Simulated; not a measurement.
# HfB2/AlN/NbN: conductance for both polarities, part 2 of 7

Aim: does the conductance of HfB2/AlN/NbN change when the barrier's polarity is reversed? The lower electrode is HfB2 AlB2(0001), the upper one NbN rock salt(111); the barrier is AlN zinc blende(111) (whole bilayers). In the first transport cell, after relaxation, the nearest pair of electrode and barrier is B–N at 1.61 Å, along the normal, at the lower face and Nb–Al at 3.17 Å, at a slant, at the upper one. All share a net of side 3.15 Å, which strains the lower electrode by +0.0 %, the upper one by +0.8 % and the barrier by +1.2 %, against typed lattice constants near PBE's. The first steps treat the bulk electrodes alone.

PBE DFT, plane waves, PAW files (the session's first sound run).

So far: Set-up; The strained electrode, 3 atoms, electrode HfB2 AlB2(0001); The strained electrode, 6 atoms, electrode NbN rock salt(111).

### 4. Relaxation, box 37.1 Å, polarity N face on the lower electrode

System of this step: HfB2/AlN/NbN. The cell holds 18 atoms: 2 Hf, 4 B, 6 N, 4 Al and 2 Nb. Cell: a = 3.150 Å, b = 3.150 Å, c = 37.085 Å, α = 90.0°, β = 90.0°, γ = 120.0°. Vacuum lies along c.

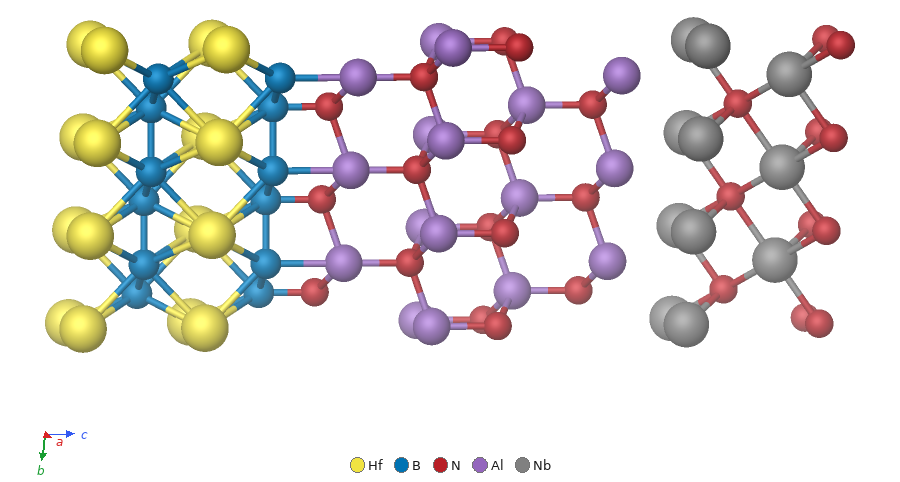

The cell of this step (hafnium yellow, boron blue, nitrogen red, aluminium purple, niobium grey). Bonds to atoms that aren't drawn are left out. 1×3×1 cells are drawn. Some periodic images of atoms are drawn too.

Tunnelling depends exponentially on distance, so the interfaces are relaxed first. A short slab in vacuum serves: only the barrier and the layers next to it are taken over, and later cells can add or drop layers in the barrier's middle. The dipole correction removes the field that unlike faces would set up across the vacuum.

Input file input.yaml:

```yaml
crystal:
  lattice:
    - [3.15, 0.0, 0.0]
    - [-1.575, 2.7279800219, 0.0]
    - [0.0, 0.0, 37.0847902632]
  atoms:
    - { symbol: Hf, position: [0.0, 0.0, 0.2157218618] }
    - { symbol: B, position: [0.33333333, 0.66666667, 0.2627761929] }
    - { symbol: B, position: [0.66666667, 0.33333333, 0.2627761929] }
    - { symbol: Hf, position: [0.0, 0.0, 0.309830524] }
    - { symbol: B, position: [0.33333333, 0.66666667, 0.3568848551] }
    - { symbol: B, position: [0.66666667, 0.33333333, 0.3568848551] }
    - { symbol: "N", position: [0.33333333, 0.66666667, 0.4000292275] }
    - { symbol: Al, position: [0.66666667, 0.33333333, 0.4170052238] }
    - { symbol: "N", position: [0.66666667, 0.33333333, 0.4679332128] }
    - { symbol: Al, position: [0.0, 0.0, 0.4849092091] }
    - { symbol: "N", position: [0.0, 0.0, 0.5358371981] }
    - { symbol: Al, position: [0.33333333, 0.66666667, 0.5528131944] }
    - { symbol: "N", position: [0.33333333, 0.66666667, 0.6037411834] }
    - { symbol: Al, position: [0.66666667, 0.33333333, 0.6207171797] }
    - { symbol: Nb, position: [0.0, 0.0, 0.6816281727] }
    - { symbol: "N", position: [0.33333333, 0.66666667, 0.7158448278] }
    - { symbol: Nb, position: [0.66666667, 0.33333333, 0.750061483] }
    - { symbol: "N", position: [0.0, 0.0, 0.7842781382] }
kpoints:
  mp_grid: { grid: [8, 8, 1] }
scf:
  occupations: { method: fermi_dirac, width: 0.1 }
  max_iter: 150
hamiltonian:
  xc: pbe
efield:
  axis: 3
  dipole_correction: true
relax:
  f_tol: 0.04
  max_steps: 90
output:
  forces: true
```

Launch:

```console
> dft run input.yaml --threads 4 --pin off --max-ram 12288MiB --backend cpu --events-out ev --progress --plain --runs-dir out
```

Numbers of over 12 decimals in the logs are rounded to 6 here.

What it wrote:

```text
[...]
Crystal: 18 atoms, lattice volume = 318.675 Å³
Basis set: ecut = 420 eV, 6159 PW (Γ), exchange–correlation on 48×48×500 points (8 copies of the dense FFT grid, shifted against one another)
Bands: 84, of which v1, the nominal top of the filled ones, is band 66 counted from 1 (65 counted from 0)
Symmetry: 6 space group operations
[...]
k-points: 10 of 64 (time reversal used)
[...]
SCF iter   1: F=—  HF=-45637.300688 eV  |F-HF|=—  |Δ(HF+E_count)|=         —  Δρ=8.75e-3  dr2=3.06e0  ethr=1.77e-3  p=-0.082 e·Å  D=-4.64e-2 V/Å  ΔV_dip=1.72 eV  dr2_dipole=2.38e-2  V_vac-E_F(+/−)=6.89/5.18 eV  ⟨swp⟩=8.1  Hψ=4175  notcnv=0  defer=22
efield: sawtooth ramp at fractional position 0.9500 (placed from the atoms, in the widest stretch of the axis that holds none; the zero of the levels goes with the place), width 0.1000; the density the first Hamiltonian is built on has a dipole p = -0.082 e·Å; the dipole correction subtracts the counter field D = -4.64e-2 V/Å, which shifts the + side's vacuum level by +1.72 eV against the − side's; the planar-averaged density in the ramp window peaks in size at 1.5e-4 e/Å³
[...]
SCF iter   2: F=—  HF=-45637.153650 eV  |F-HF|=—  |Δ(HF+E_count)|=   1.47e-1  Δρ=4.47e-3  dr2=4.15e-1  ethr=1.77e-3  p=-0.140 e·Å  D=-7.95e-2 V/Å  ΔV_dip=2.95 eV  dr2_dipole=2.29e-2  V_vac-E_F(+/−)=7.63/4.68 eV  ⟨swp⟩=2.3  Hψ=1122  notcnv=0  defer=38
[...]
SCF iter   8: F=-45637.138064 eV  HF=-45637.138086 eV  |F-HF|=2.26e-5  |Δ(HF+E_count)|=   1.49e-6  Δρ=3.69e-5  dr2=1.61e-5  ethr=3.03e-8  p=-0.138 e·Å  D=-7.82e-2 V/Å  ΔV_dip=2.90 eV  dr2_dipole=6.46e-6  V_vac-E_F(+/−)=7.51/4.61 eV  ⟨swp⟩=5.6  Hψ=3031  notcnv=0
WARN: efield: at this solve's end the planar-averaged density reaches 1.63e-5 e/Å³ inside the ramp window [0.9230, 0.0770] (bound 1e-5 e/Å³); the window's nearer edge stands 5.15 Å from this solve's nearest atom along the axis. Its work functions, free energy, forces, stress, dipole, levels and responses can be off, and this figure does not tell by how much. A short vacuum, a low `basis.ecutwfc` or `basis.ecutrho_ratio` and negative occupations (`scf.occupations.method`) can put density there. See the manual's quickstart, § The vacuum guard
SCF 1 converged in 8 iterations: F = -45637.138064 eV  dr2 = 1.61e-5
[...]
relax step   1: F+E_penalty+E_count = -45637.13806374 eV  Δ(F+E_penalty+E_count) = +0.000e0 eV  max|allowed force component| = 5.243e0 eV/Å  Δτ_max = 0.0000 Å  (8 SCF iters, dr2 threshold 4.00e-5 eV, accepted)
[...]
SCF iter   1: F=—  HF=-45639.524106 eV  |F-HF|=—  |Δ(HF+E_count)|=         —  Δρ=1.72e-2  dr2=1.34e0  ethr=9.85e-4  p=-0.138 e·Å  D=-7.82e-2 V/Å  ΔV_dip=2.90 eV  dr2_dipole=4.45e-2  V_vac-E_F(+/−)=7.47/4.57 eV  ⟨swp⟩=1.7  Hψ=3703  notcnv=0  defer=30
efield: sawtooth ramp at fractional position 0.9500 (handed on by an earlier solve), width 0.1000; the density the first Hamiltonian is built on has a dipole p = -0.138 e·Å; the dipole correction subtracts the counter field D = -7.82e-2 V/Å, which shifts the + side's vacuum level by +2.90 eV against the − side's; the planar-averaged density in the ramp window peaks in size at 1.4e-5 e/Å³
[...]
SCF iter   2: F=—  HF=-45639.377369 eV  |F-HF|=—  |Δ(HF+E_count)|=   1.47e-1  Δρ=1.23e-2  dr2=7.15e-1  ethr=9.85e-4  p=-0.042 e·Å  D=-2.41e-2 V/Å  ΔV_dip=0.89 eV  dr2_dipole=2.05e-2  V_vac-E_F(+/−)=5.43/4.54 eV  ⟨swp⟩=4.1  Hψ=1942  notcnv=0  defer=30
[...]
SCF iter   8: F=-45639.197126 eV  HF=-45639.197128 eV  |F-HF|=2.55e-6  |Δ(HF+E_count)|=   1.29e-5  Δρ=1.45e-5  dr2=1.80e-6  ethr=4.91e-8  p=-0.083 e·Å  D=-4.69e-2 V/Å  ΔV_dip=1.74 eV  dr2_dipole=1.50e-6  V_vac-E_F(+/−)=6.33/4.59 eV  ⟨swp⟩=4.0  Hψ=2528  notcnv=0
[...]
SCF 2 converged in 8 iterations: F = -45639.197126 eV  dr2 = 1.80e-6
relax step   2: F+E_penalty+E_count = -45639.19712572 eV  Δ(F+E_penalty+E_count) = -2.059e0 eV  max|allowed force component| = 2.516e0 eV/Å  Δτ_max = 0.1995 Å  (8 SCF iters, dr2 threshold 1.00e-4 eV, accepted)
SCF iter   1: F=—  HF=-45639.644713 eV  |F-HF|=—  |Δ(HF+E_count)|=         —  Δρ=1.04e-2  dr2=4.42e0  ethr=3.10e-3  p=-0.083 e·Å  D=-4.69e-2 V/Å  ΔV_dip=1.74 eV  dr2_dipole=5.34e0  V_vac-E_F(+/−)=6.26/4.52 eV  ⟨swp⟩=4.1  Hψ=2009  notcnv=0  defer=37
efield: sawtooth ramp at fractional position 0.9482 (placed anew in the vacuum of the place that an earlier solve handed on: the zero of the levels moves with the ramp), width 0.1000; the density the first Hamiltonian is built on has a dipole p = -0.083 e·Å; the dipole correction subtracts the counter field D = -4.69e-2 V/Å, which shifts the + side's vacuum level by +1.74 eV against the − side's; the planar-averaged density in the ramp window peaks in size at 9.6e-6 e/Å³
[...]
SCF iter   2: F=—  HF=-45639.599195 eV  |F-HF|=—  |Δ(HF+E_count)|=   4.55e-2  Δρ=7.46e-3  dr2=3.71e-1  ethr=3.10e-3  p=-0.053 e·Å  D=-3.01e-2 V/Å  ΔV_dip=1.11 eV  dr2_dipole=1.13e-2  V_vac-E_F(+/−)=5.70/4.59 eV  ⟨swp⟩=2.0  Hψ=1330  notcnv=0  defer=40
[...]
SCF iter   7: F=-45639.504366 eV  HF=-45639.504393 eV  |F-HF|=2.67e-5  |Δ(HF+E_count)|=   4.03e-6  Δρ=7.15e-5  dr2=3.55e-5  ethr=7.58e-8  p=-0.055 e·Å  D=-3.10e-2 V/Å  ΔV_dip=1.15 eV  dr2_dipole=5.71e-7  V_vac-E_F(+/−)=5.72/4.58 eV  ⟨swp⟩=3.7  Hψ=3332  notcnv=0
[...]
SCF 3 converged in 7 iterations: F = -45639.504366 eV  dr2 = 3.55e-5
relax step   3: F+E_penalty+E_count = -45639.50436622 eV  Δ(F+E_penalty+E_count) = -3.072e-1 eV  max|allowed force component| = 6.452e-1 eV/Å  Δτ_max = 0.1906 Å  (7 SCF iters, dr2 threshold 1.00e-4 eV, accepted)
[...]
relax step   4: F+E_penalty+E_count = -45639.56039701 eV  Δ(F+E_penalty+E_count) = -5.603e-2 eV  max|allowed force component| = 3.638e-1 eV/Å  Δτ_max = 0.1950 Å  (8 SCF iters, dr2 threshold 2.74e-5 eV, accepted)
[...]
relax step   5: F+E_penalty+E_count = -45639.54436768 eV  Δ(F+E_penalty+E_count) = +1.603e-2 eV  max|allowed force component| = 4.500e-1 eV/Å  Δτ_max = 0.1596 Å  (8 SCF iters, dr2 threshold 8.70e-6 eV, rejected (line search))
[...]
SCF iter  10: F=-45639.583027 eV  HF=-45639.583027 eV  |F-HF|=1.58e-8  |Δ(HF+E_count)|=   1.00e-7  Δρ=2.92e-6  dr2=5.10e-8  ethr=7.58e-11  p=-0.066 e·Å  D=-3.75e-2 V/Å  ΔV_dip=1.39 eV  dr2_dipole=2.19e-12  V_vac-E_F(+/−)=5.94/4.55 eV  ⟨swp⟩=4.2  Hψ=3722  notcnv=0
[...]
SCF 6 converged in 10 iterations: F = -45639.583027 eV  dr2 = 5.10e-8
relax step   6: F+E_penalty+E_count = -45639.58302701 eV  Δ(F+E_penalty+E_count) = -2.263e-2 eV  max|allowed force component| = 3.706e-2 eV/Å  Δτ_max = 0.0627 Å  (10 SCF iters, accepted)
SCF converged after 10 iterations
Free energy (F): -45639.583027 eV
[...]
Internal energy: -45639.430149 eV  (E = F + TS)
E sigma→0 (E₀):  -45639.506588 eV
Entropy (-TS):   -0.152878 eV (-8.493 meV/atom)
Fermi energy:    6.732483 eV
Dipole field:    D = -0.037461 V/Å  (p = -0.065973 e·Å, saw-weighted, corrected)
Work function:   Φ+ = 5.9395 eV   Φ− = 4.5500 eV
Levels:          The Fermi level and band energies are counted from a zero that moves with the ramp; work functions are not
Vacuum region:   at the solve's end the planar-averaged density reaches 1.34e-5 e/Å³ inside the ramp window [0.9212, 0.0751] (bound 1e-5 e/Å³)
[...]
--- Forces (eV/Å), atoms counted from 1 ---
  atom   1  Hf     0.00000000     0.00000000     0.00488685
  atom   2  B     -0.00000000    -0.00000000    -0.00682927
  atom   3  B      0.00000000     0.00000000     0.00159338
  atom   4  Hf     0.00000000     0.00000000    -0.00865504
  atom   5  B     -0.00000000    -0.00000000     0.01946072
  atom   6  B     -0.00000000     0.00000000     0.00708228
  atom   7  N      0.00000000    -0.00000000    -0.03615328
  atom   8  Al     0.00000000     0.00000000     0.00515761
  atom   9  N      0.00000000    -0.00000000    -0.01513606
  atom  10  Al     0.00000000     0.00000000     0.01753504
  atom  11  N      0.00000000    -0.00000000    -0.02383609
  atom  12  Al     0.00000000     0.00000000     0.03707381
  atom  13  N      0.00000000    -0.00000000    -0.00366403
  atom  14  Al     0.00000000     0.00000000     0.00309634
  atom  15  Nb     0.00000000    -0.00000000    -0.02248302
  atom  16  N      0.00000000     0.00000000     0.02189699
  atom  17  Nb     0.00000000    -0.00000000     0.01142331
  atom  18  N      0.00000000    -0.00000000    -0.01224634
  max |Σ_I F_I| component: 2.03e-4 eV/Å
--- Relaxed structure (6 steps of the walk, 5 accepted, 0 SCFs on fresh bases) ---
  F+E_penalty+E_count = -45639.58302701 eV   max|allowed force component| = 3.706e-2 eV/Å
  atoms:
    - { symbol: Hf, position: [-5.131101178843783e-18, 0, 0.212322] }
    - { symbol: B, position: [0.333333, 0.666667, 0.258191] }
    - { symbol: B, position: [0.666667, 0.333333, 0.256954] }
    - { symbol: Hf, position: [-4.5353394111889816e-18, 0, 0.306826] }
    - { symbol: B, position: [0.333333, 0.666667, 0.356376] }
    - { symbol: B, position: [0.666667, 0.333333, 0.344040] }
    - { symbol: N, position: [0.333333, 0.666667, 0.399750] }
    - { symbol: Al, position: [0.666667, 0.333333, 0.415882] }
    - { symbol: N, position: [0.666667, 0.333333, 0.467117] }
    - { symbol: Al, position: [-1.0963188536555726e-18, 0, 0.484183] }
    - { symbol: N, position: [-6.263691541226954e-19, 0, 0.535422] }
    - { symbol: Al, position: [0.333333, 0.666667, 0.552437] }
    - { symbol: N, position: [0.333333, 0.666667, 0.603739] }
    - { symbol: Al, position: [0.666667, 0.333333, 0.622318] }
    - { symbol: Nb, position: [1.620198848509882e-17, 0, 0.692363] }
    - { symbol: N, position: [0.333333, 0.666667, 0.724484] }
    - { symbol: Nb, position: [0.666667, 0.333333, 0.761516] }
    - { symbol: N, position: [2.2250907748256897e-18, 0, 0.785752] }
```

Run time: 46 s. Hardware: 4 threads of Arm Neoverse V1, shared host; peak memory 0.98 GiB; 3 min of CPU time.

The steps of the relaxation:

```tsv
step	energy less that of the first step (eV)	largest force component (eV/Å)
1	0.0000	5.2430
2	-2.0591	2.5158
3	-2.3663	0.6452
4	-2.4223	0.3638
5	-2.4063	0.4500
6	-2.4450	0.0371
```

Relaxation step 5 was tried and not accepted.

Forces are held to the 6 operations that the run works with; a distortion that breaks them can't arise in this run.

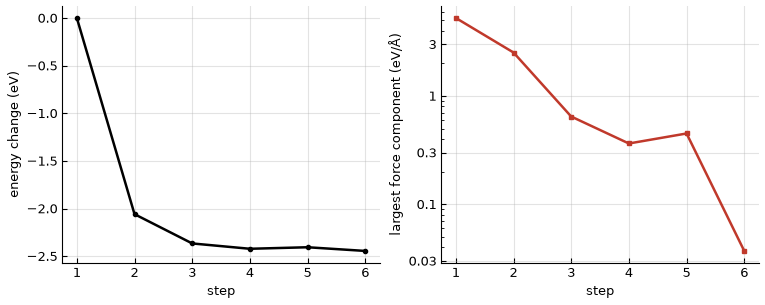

Energy and largest force along the relaxation.

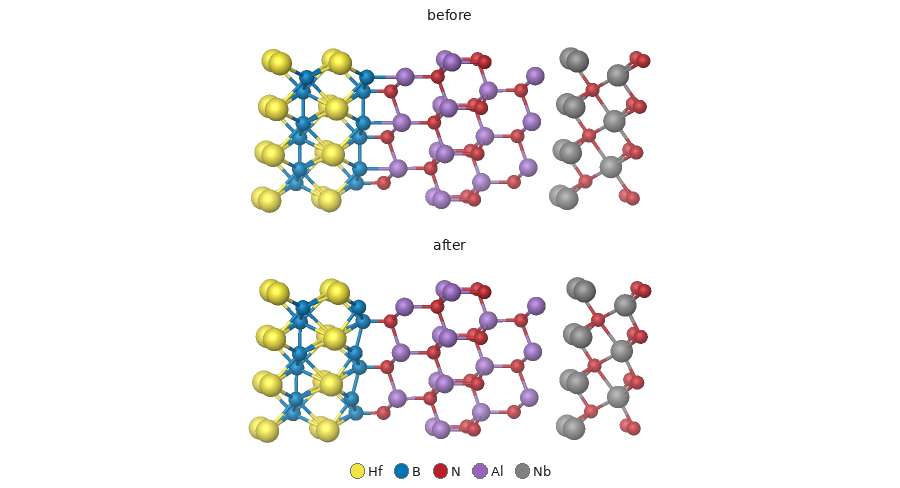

The structure before and after the relaxation, drawn at the same scale. Bonds to atoms that aren't drawn are left out.

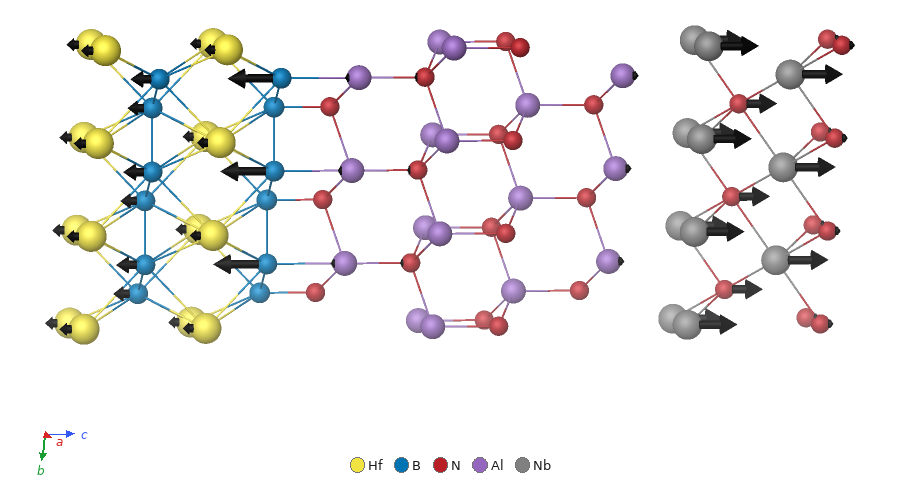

Displacements in the relaxation, exaggerated; the longest in the cell stands for 0.48 Å. Bonds to atoms that aren't drawn are left out. 1×3×1 cells are drawn. Some periodic images of atoms are drawn too.

The atoms that moved most (Å):

```tsv
atom	dx	dy	dz	length
B6	0.000	0.000	-0.476	0.476
Nb17	0.000	0.000	0.425	0.425
Nb15	0.000	0.000	0.398	0.398
N16	0.000	0.000	0.320	0.320
B3	0.000	0.000	-0.216	0.216
B2	0.000	0.000	-0.170	0.170
Hf1	0.000	0.000	-0.126	0.126
Hf4	0.000	0.000	-0.111	0.111
```

This step gave:

| Item | Value |
| --- | --- |
| free energy | -45639.5830 eV |
| Fermi energy | 6.732 eV |

The largest force component on a free atom ends at 0.037 eV/Å. At one or more of this run's solves the program warned of density in the dipole ramp over its bound, where dipole, forces and levels can be off.

(Continued in part 3 of 7.)

[Logs are printed without paths, hosts, clocks, repeated set-up lines and the standing remarks that a program may print on its own settings, such as how far it seeks lower states.]

[Hosts, paths, dates, database ids (printed as entryN), source tags and the programs' standing remarks are cut or masked in the printed files.]
